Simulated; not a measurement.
# Ag/AlN/Au: predicting the conductance of a thicker barrier

**Method.** Plane waves with PAW datasets, PBE. Interfaces are relaxed in a short slab (with D3(BJ) where the barrier is layered), set between ideal electrode layers that go on as semi-infinite leads, and the zero-bias conductance G at 300 K comes from T(E) on a typed mesh. The error is the largest of the program's estimates from energy step, mesh, the leads' potential steps and neutrality; its separate bound for narrow resonances between the energies solved isn't counted and can be far larger. The lower electrode is Ag (fcc 001), the upper Au (fcc 001) and the barrier AlN (rock salt 001), on a net of side 2.906 Å; d is the distance between the electrodes' last planes.

What is known so far:

```tsv
planes in the barrier	d (Å)	G (S/m²)	error (%)	lead step (meV)
2	7.51	5.28e13	5	15
3	9.54	1.33e13	9	15
4	11.56	2.38e12	9	15
5	13.59	5.77e11	10	15
```

Task: A further run has 6 planes, d = 15.61 Å. Fit G ∝ exp(−βd) to the rows shown and predict its conductance.

Working: Take y = ln G: 31.60, 30.22, 28.50 and 27.08. The means are d = 10.55 Å and y = 29.35; Σ(Δd Δy) = −15.47 and Σ(Δd)² = 20.52, so the slope is −0.754 Å⁻¹ (β = 0.754 Å⁻¹). At d = 15.61 Å, y = 29.35 − 0.754 × 5.06 = 25.53, or G = 1.23e11 S/m².

Check: The run gave 1.17e11 S/m², with an error estimate of 15 % and a lead step of 15 meV. The prediction is 1.05 times that, a miss under 10 %.

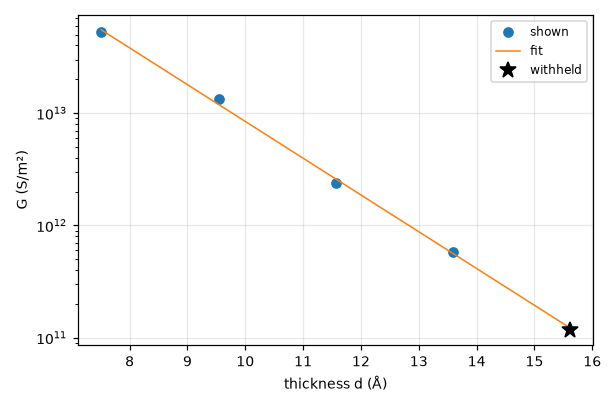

Fit and withheld run.

Caveats: The interfaces are ideal, one cell wide, strained to a common net and relaxed from one registry with their symmetry kept. PBE's gaps are too small, so true decay constants are likely larger where the Fermi level lies deep in a gap. No spin-orbit coupling, phonons, disorder or image charges enter. The rows shown are chosen by tests on error estimates (under 100 to 120 %), lead steps (under 150 meV, though the program warns over 25), intact interfaces and, for fits, a steady trend in the rows shown; the data set holds 414 series of this kind, and not all pass.

Wall times in the study that this comes from, which may hold more runs than are used here (PBE, cutoff 420 eV), all on 4 threads of Arm Neoverse V1, shared host:

| run | formula | atoms | k-mesh | wall time |
| --- | --- | --- | --- | --- |
| cell relaxation | Ag | 2 | 12×12×8 | 3.7 s |
| cell relaxation | Au | 2 | 12×12×7 | 3.4 s |
| relaxation of atoms | AlAgAuN | 16 | 8×8×1 | 2 min |
| SCF and transmission | AlAg4Au4N | 20 | 10×10×1 | 4.3 min |
| SCF and transmission | Al3Ag8Au8N3 | 22 | 10×10×1 | 4.6 min |
| SCF and transmission | AlAg2Au2N | 24 | 10×10×1 | 4.8 min |
| SCF and transmission | Al5Ag8Au8N5 | 26 | 10×10×1 | 5.3 min |
| SCF and transmission | Al3Ag4Au4N3 | 28 | 10×10×1 | 5.7 min |

[Logs are printed without paths, hosts, clocks, repeated set-up lines and the standing remarks that a program may print on its own settings, such as how far it seeks lower states.]
